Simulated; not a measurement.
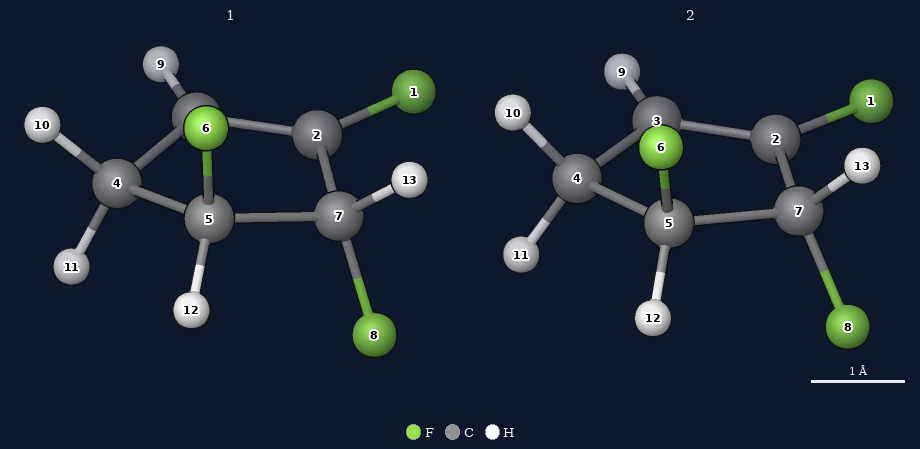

Two geometries of C5H5F3, drawn at one scale. One is the start of a relaxation, the other its converged end. The picture is a ball-and-stick view, seen from a free direction.

All numbers below come from RKS PBE0-D4/def2-TZVP. Set-up: force threshold 0.005 eV/Å; at most 150 steps.

Which one is relaxed?

Structure 2 is the relaxed one. The start comes from PBE-D4/def2-SVP. The largest move after the best rigid fit is that of F6, 0.23 Å. By element the largest moves are F 0.23 Å, H 0.19 Å, C 0.06 Å. Near-neighbour distances that change, for instance: C2–C3 1.347 → 1.324 Å, C3–H9 1.099 → 1.082 Å, C4–H10 1.110 → 1.093 Å, C2–C7 1.502 → 1.487 Å. The energy falls by 6.99 kJ/mol in 10 accepted moves (11 points after the start). Largest force component: 0.76 eV/Å at the start, 0.0016 eV/Å at the end. The line search rejected the trial step at point 5 of the run, counted from 0. The run took 66 s on 4 threads of AMD EPYC 7R43 64-Core, on a shared host.
